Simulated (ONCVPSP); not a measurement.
# Pseudopotential generation, with input and output: Co

Cobalt (Co, Z = 27), core [Ne], reference valence 3s2 3p6 3d7.5 4s1.5, valence charge 17. Computed at this level: ONCV potential, PBE, scalar-relativistic, made with ONCVPSP 4.0.1.

The input:
```
# ATOM AND REFERENCE CONFIGURATION
# atsym  z   nc   nv     iexc    psfile
  Co 27.00    3    4        4      upf
#
#   n    l    f
    1    0    2.00
    2    0    2.00
    2    1    6.00
    3    0    2.00
    3    1    6.00
    3    2    7.50
    4    0    1.50
#
# PSEUDOPOTENTIAL AND OPTIMIZATION
# lmax
    2
#
#   l,   rc,      ep,       ncon, nbas, qcut
    0    1.55    0.00    4    9    9.40
    1    0.85    0.00    4    7    7.80
    2    1.55    0.00    4    9   12.10
#
# LOCAL POTENTIAL
# lloc, lpopt,  rc(5),   dvloc0
    4    5    0.55    2.00
#
# VANDERBILT-KLEINMAN-BYLANDER PROJECTORs
# l, nproj, debl
    0    3    0.50
    1    2    1.90
    2    1    3.50
#
# MODEL CORE CHARGE
# icmod, fcfact, rcfact
    2    0.70    0.65
#
# LOG DERIVATIVE ANALYSIS
# epsh1, epsh2, depsh
   -5.00    5.00    0.04
#
# OUTPUT GRID
# rlmax, drl
    6.00    0.01
#
# TEST CONFIGURATIONS
# ncnf
    4
# nvcnf
#   n    l    f
    4
    3    0    2.00
    3    1    6.00
    3    2    7.00
    4    0    2.00
#
    4
    3    0    2.00
    3    1    6.00
    3    2    7.00
    4    0    1.00
#
    4
    3    0    2.00
    3    1    6.00
    3    2    7.00
    4    0    0.00
#
    5
    3    0    2.00
    3    1    6.00
    3    2    7.00
    4    0    0.00
    4    1    1.00
#
```

Command:
```bash
oncvpsp.x < Co.dat > Co.out
```

Log (extracts):
```
ONCVPSP  (Optimized Norm-Conservinng Vanderbilt PSeudopotential)
scalar-relativistic version 4.0.1

#   n    l    f        energy (Ha)
    1    0    2.00    -2.7894652E+02
    2    0    2.00    -3.2931154E+01
    2    1    6.00    -2.8189339E+01
    3    0    2.00    -3.6679046E+00
    3    1    6.00    -2.3194667E+00
    3    2    7.50    -2.2212581E-01
    4    0    1.50    -1.7973602E-01

Reference configufation results
  iterations    33
  all-electron total energy (Ha)   -1.39318126D+03

Begin loop to  construct optimized pseudo wave functions
and semi-local pseudopoentials for all angular momenta

   Wellstate for l =  0  n =  5
     eigenvalue =   0.3203
     asymptotic potential =   0.8203
     half-point radius =  6.5794

Calculating optimized projector #   1

 for l=   0

    Fraction of norm inside rc  0.983581
    Optimizing pswf for qcut=   9.39 a_B^-1,  ecut=  44.13 Ha
    Residual kinetic energy error=  1.26D-08 Ha

    Energy error per electron        Cutoff
         Ha          eV             Ha
         0.01000     0.27211       10.32
         0.00100     0.02721       14.20
         0.00010     0.00272       27.12
         0.00001     0.00027       33.12

Calculating optimized projector #   2

 for l=   0

    Fraction of norm inside rc  0.072104
    Optimizing pswf for qcut=   9.39 a_B^-1,  ecut=  44.13 Ha
    Residual kinetic energy error=  5.23D-08 Ha

    Energy error per electron        Cutoff
         Ha          eV             Ha
         0.01000     0.27211        7.36
         0.00100     0.02721       11.51
         0.00010     0.00272       26.87
         0.00001     0.00027       33.72

Calculating optimized projector #   3

 for l=   0

    Fraction of norm inside rc  0.053431
    Optimizing pswf for qcut=   9.39 a_B^-1,  ecut=  44.13 Ha
    Residual kinetic energy error=  4.94D-08 Ha

    Energy error per electron        Cutoff
         Ha          eV             Ha
         0.01000     0.27211        7.08
         0.00100     0.02721       11.15
         0.00010     0.00272       26.68
         0.00001     0.00027       33.76

WARNING wellstate: negative energy specified for n= 4 l=  1
WARNING scattering state with energy  0.25000000
WARNING will be used for the first projector

   Wellstate for l =  1  n =  4
     eigenvalue =   0.2500
     asymptotic potential =   0.7500
     half-point radius =  3.4888

Calculating optimized projector #   1

 for l=   1

    Fraction of norm inside rc  0.596868
    Optimizing pswf for qcut=   7.81 a_B^-1,  ecut=  30.48 Ha
    Residual kinetic energy error=  3.67D-03 Ha

    Energy error per electron        Cutoff
         Ha          eV             Ha
         0.01000     0.27211       27.15
         0.00100     0.02721       48.61
         0.00010     0.00272      168.81
         0.00001     0.00027      209.37

Calculating optimized projector #   2

 for l=   1

    Fraction of norm inside rc  0.039553
    Optimizing pswf for qcut=   7.81 a_B^-1,  ecut=  30.48 Ha
    Residual kinetic energy error=  6.00D-04 Ha

    Energy error per electron        Cutoff
         Ha          eV             Ha
         0.01000     0.27211       20.85
         0.00100     0.02721       28.76
         0.00010     0.00272       51.79
         0.00001     0.00027      113.77

Calculating optimized projector #   1

 for l=   2

    Fraction of norm inside rc  0.798865
    Optimizing pswf for qcut=  12.09 a_B^-1,  ecut=  73.14 Ha
    Residual kinetic energy error=  1.23D-06 Ha

    Energy error per electron        Cutoff
         Ha          eV             Ha
         0.01000     0.27211       41.39
         0.00100     0.02721       49.73
         0.00010     0.00272       56.48
         0.00001     0.00027       62.70

Construct Vanderbilt / Kleinmman-Bylander projectors

B matrix Hermiticity error, ll=   0
   1   2    3.2684E-04
   1   3   -3.1447E-04
   2   3    1.1438E-05

  Orthonormal projector coefficients  2.7722E+01  4.9375E+00  5.5508E-01

B matrix Hermiticity error, ll=   1
   1   2    2.9868E-04

  Orthonormal projector coefficients  1.7521E+01  2.8774E+00

Model core correction analysis
  based on d2Exc/dn_idn_j

d2excae - all-electron derivatives

   -4.303298D-02   -3.976291D-02   -2.761716D-02   -1.772909D-03
   -3.976314D-02   -3.800668D-02   -2.729062D-02   -2.134259D-03
   -2.761759D-02   -2.729088D-02   -2.474278D-02   -7.366260D-03
   -1.772722D-03   -2.133858D-03   -7.364123D-03   -3.293329D-02

d2excps - pseudofunction derivatives with no core correction

   -5.592081D-02   -4.110834D-02   -2.744689D-02   -2.706620D-03
   -4.111026D-02   -3.931043D-02   -2.922336D-02   -2.238046D-03
   -2.744709D-02   -2.922357D-02   -2.607445D-02   -7.216710D-03
   -2.707333D-03   -2.237654D-03   -7.214573D-03   -3.297898D-02

rms 2nd derivative error    3.377653E-03

amplitude prefactor, scale prefactor
   14.5195    1.1356

d2excps - pseudofunction derivatives with core correction

   -3.968673D-02   -3.752620D-02   -2.699636D-02   -1.752850D-03
   -3.752619D-02   -3.802605D-02   -2.917382D-02   -2.024324D-03
   -2.699650D-02   -2.917399D-02   -2.628492D-02   -7.181679D-03
   -1.752654D-03   -2.023921D-03   -7.179540D-03   -3.292322D-02

rms 2nd derivative error    1.404007E-03

Pseudoatom total energy -143.690219

Diagnostic tests using Vanderbilt-Kleinman-Bylander pseudopotentials
  1 or more projectors used as specified by nproj input data

   l    rcore       rmatch      e in        delta e   norm test  slope test

   0   1.5515998   1.5987097  -3.6679046   0.0000037   1.0002088   1.0001811
   0   1.5515998   1.5987097  -0.1797360   0.0000019   1.0000243   1.0000185
   0   1.5515998   1.5987097   0.3202640   0.0000140   1.0001644   1.0001644

   1   0.8530640   0.8789649  -2.3194667  -0.0000581   1.0001843   1.0002509
   1   0.8530640   0.8789649   0.2500000   0.0000169   1.0004343   1.0004343

   2   1.5515998   1.5987097  -0.2221258  -0.0000016   0.9999982   1.0000064

 Testing for bound ghosts
   n   l    E NL Schr. Eq   E Basis Diag.   E Cutoff

   1   0       -3.667901       -3.667900    186.99
   2   0       -0.179734       -0.113674    186.99

   2   1       -2.319525       -2.314472    304.81

   3   2       -0.222127       -0.219681    143.19

 Testing for highly-localized positive-energy ghosts
       l    <radius>/rc     E Basis Diag.   E Cutoff

       0        0.896859       15.350587    186.99  WARNING - GHOST(+)

Test configuration 0

   n   l     f        eae           eps        diff
   1   0  2.0000 -278.94652011
   2   0  2.0000  -32.93115435
   2   1  6.0000  -28.18933915
   3   0  2.0000   -3.66790455   -3.66790082    3.73D-06
   3   1  6.0000   -2.31946675   -2.31952484   -5.81D-05
   3   2  7.5000   -0.22212581   -0.22212740   -1.59D-06
   4   0  1.5000   -0.17973602   -0.17973413    1.90D-06

    Total energies and differences
      AE_ref= -1.39318126D+03  AE_tst= -1.39318126D+03  dif=  0.00D+00
      PS_ref= -1.43690219D+02  PS_tst= -1.43690219D+02  dif=  5.74D-12
      PSP excitation error= -5.74D-12

Test configuration 1

   n   l     f        eae           eps        diff
   1   0  2.0000 -279.04129361
   2   0  2.0000  -33.03777093
   2   1  6.0000  -28.29482653
   3   0  2.0000   -3.76330270   -3.76380687   -5.04D-04
   3   1  6.0000   -2.41210144   -2.41285270   -7.51D-04
   3   2  7.0000   -0.30149814   -0.30119754    3.01D-04
   4   0  2.0000   -0.20102196   -0.20114651   -1.25D-04

    Total energies and differences
      AE_ref= -1.39318126D+03  AE_tst= -1.39314596D+03  dif=  3.53D-02
      PS_ref= -1.43690219D+02  PS_tst= -1.43655019D+02  dif=  3.52D-02
      PSP excitation error=  1.00D-04

Test configuration 2

   n   l     f        eae           eps        diff
   1   0  2.0000 -279.36759378
   2   0  2.0000  -33.35691557
   2   1  6.0000  -28.61456758
   3   0  2.0000   -4.08745788   -4.08851911   -1.06D-03
   3   1  6.0000   -2.73676600   -2.73765275   -8.87D-04
   3   2  7.0000   -0.62324404   -0.62331966   -7.56D-05
   4   0  1.0000   -0.46903058   -0.46915364   -1.23D-04

    Total energies and differences
      AE_ref= -1.39318126D+03  AE_tst= -1.39281409D+03  dif=  3.67D-01
      PS_ref= -1.43690219D+02  PS_tst= -1.43322990D+02  dif=  3.67D-01
      PSP excitation error= -6.14D-05

Test configuration 3

   n   l     f        eae           eps        diff
   1   0  2.0000 -279.74961545
   2   0  2.0000  -33.72818336
   2   1  6.0000  -28.98672406
   3   0  2.0000   -4.46431717   -4.46670532   -2.39D-03
   3   1  6.0000   -3.11384592   -3.11524174   -1.40D-03
   3   2  7.0000   -0.99457889   -0.99533789   -7.59D-04

    Total energies and differences
      AE_ref= -1.39318126D+03  AE_tst= -1.39219723D+03  dif=  9.84D-01
      PS_ref= -1.43690219D+02  PS_tst= -1.42705961D+02  dif=  9.84D-01
      PSP excitation error= -2.33D-04

Test configuration 4

   n   l     f        eae           eps        diff
   1   0  2.0000 -279.42545197
   2   0  2.0000  -33.41144206
   2   1  6.0000  -28.66922563
   3   0  2.0000   -4.14523060   -4.14724677   -2.02D-03
   3   1  6.0000   -2.79454361   -2.79577042   -1.23D-03
   3   2  7.0000   -0.67851555   -0.67885374   -3.38D-04
   4   1  1.0000   -0.30319619   -0.30322951   -3.33D-05

    Total energies and differences
      AE_ref= -1.39318126D+03  AE_tst= -1.39261679D+03  dif=  5.64D-01
      PS_ref= -1.43690219D+02  PS_tst= -1.43125593D+02  dif=  5.65D-01
      PSP excitation error= -1.59D-04
```

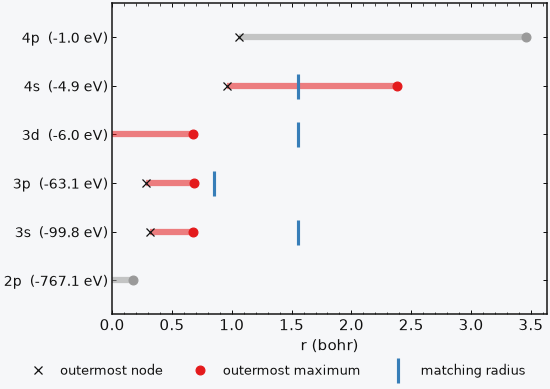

*Outer shells of the all-electron reference atom: each bar runs from the outermost node (or the nucleus) to the outermost maximum of u(r); the tick is the radius chosen for the pseudo-wave. Shells without a tick have no pseudo-wave of their own. Levels, nodes and maxima are from ld1.x, scalar-relativistic.*

- Radii against the shells: 3s: 1.55 bohr, outside the maximum; 3p: 0.85 bohr, outside the maximum; 3d: 1.55 bohr, outside the maximum; 4s: 1.55 bohr, between node and maximum.

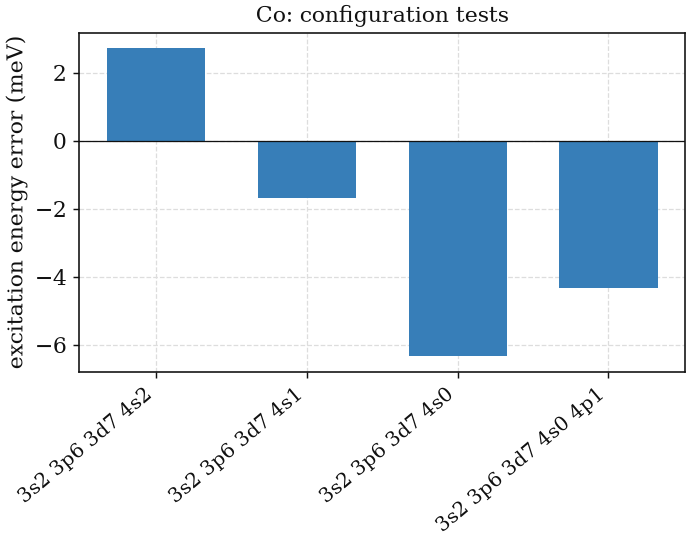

*Errors, all-electron minus pseudo, of the energies of valence configurations relative to the unpolarised reference 3s2 3p6 3d7.5 4s1.5.*

- Worst configuration: 3s2 3p6 3d7 4s0 (charge +2): the error is -6.3 meV on an all-electron energy of +26.78 eV relative to the reference, or 0.024 %.
- Configurations within 10 meV and within 50 meV: 4 and 4 of 4.
- Errors in meV: 3s2 3p6 3d7 4s2: +2.7; 3s2 3p6 3d7 4s1: -1.7; 3s2 3p6 3d7 4s0: -6.3; 3s2 3p6 3d7 4s0 4p1: -4.3.

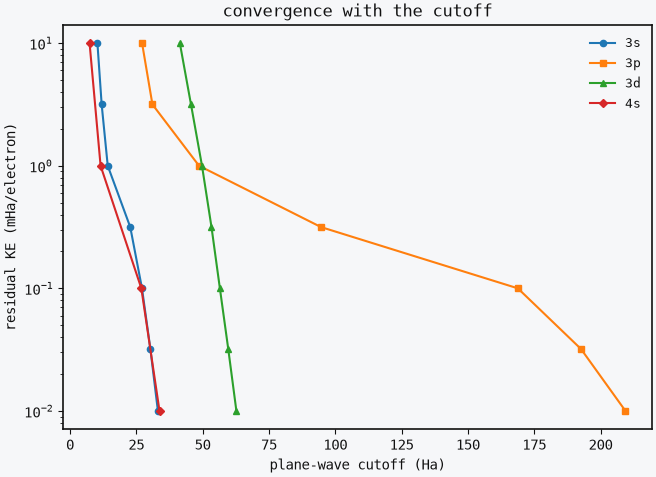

*Residual kinetic energy of the pseudo-waves (the first of each channel, and further valence shells) beyond the plane-wave cutoff, as the generator prints it.*

- Cutoffs for the occupied states: 50 Ha for 1 mHa and 169 Ha for 0.1 mHa per electron. The first is set by 3d.
- Cutoffs for 1 mHa per electron: 3d: 50 Ha; 3p: 49 Ha; 3s: 14 Ha; 4s: 12 Ha.

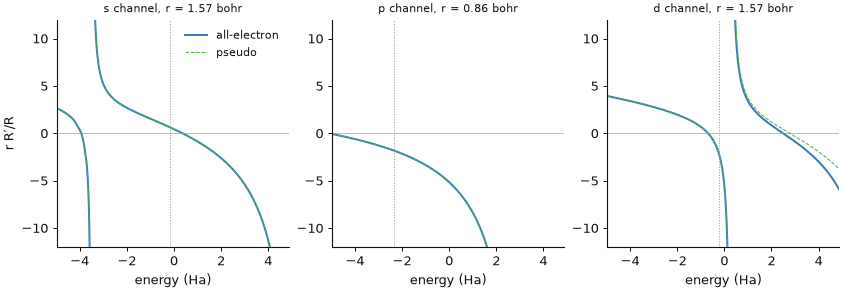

*Logarithmic derivatives r R′/R at the test radius against energy, all-electron atom (solid) and pseudo-atom (dashed). Here R(r) is the radial function. The dotted line marks the reference energy of the channel. Not drawn: f: not judged.*

- Ghost states: the plot shows none: pseudo and all-electron curves have the same branches in all channels drawn. The separate test gives: no bound ghost flagged; no localised positive-energy state flagged (flags above 300 eV left out).
- Poles, where the radial function vanishes at the test radius: s: all-electron at -3.5 Ha, pseudo at -3.5 Ha; p: all-electron at 3.4 Ha, pseudo at 3.4 Ha; d: all-electron at 0.3 Ha, pseudo at 0.3 Ha.

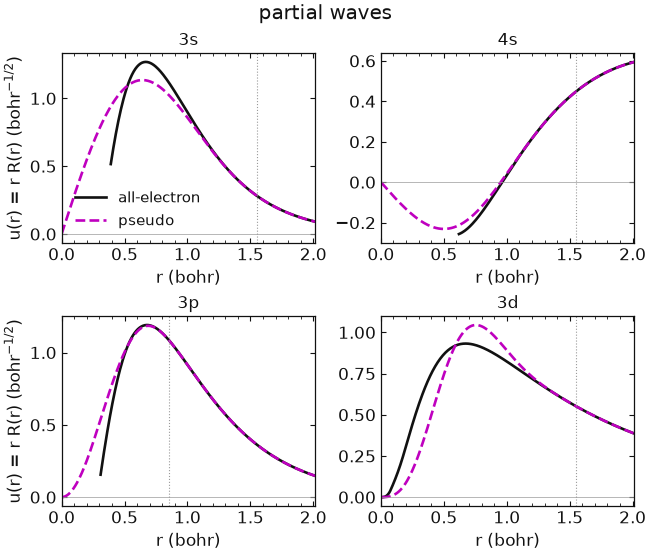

*Pseudo-waves (dashed) against the all-electron radial functions (solid). Dotted lines mark the matching radii. The innermost oscillations of some all-electron curves aren't drawn.*

Pseudo-waves: 3s has no node; 4s has a node at about 1.0 bohr; 3p has no node; 3d has no node. A node in 4s is expected, since a lower shell of the same l is also in the valence and the two must stay orthogonal.

Results in brief:

- outcome: generated
- cutoffs needed: 50 Ha and 169 Ha (the cutoffs at which the residual kinetic energy of the hardest occupied pseudo-wave falls to 1 and 0.1 mHa per electron)
- ghost test: no bound ghost flagged; no localised positive-energy state flagged (flags above 300 eV left out)
- largest excitation error: -6.3 meV (all-electron minus pseudo) for 3s2 3p6 3d7 4s0, out of 4 test configurations
- rms error of d²Exc/dni dnj: 3.38 mHa without and 1.40 mHa with the model core
- range over which the phases arctan(r R′/R) at the test radius agree within 0.05 rad (a looser test near the poles than one of phase shifts): s: over the whole range computed; p: over the whole range computed; d: up to about 1.4 Ha; f: not judged, local potential alone
- hardware: 1 CPU thread, shared host
- wall time: 4.2 s

Notes:

Warnings of the program, in the generation or the tests: wellstate: negative energy specified for n= 4 l= 1.
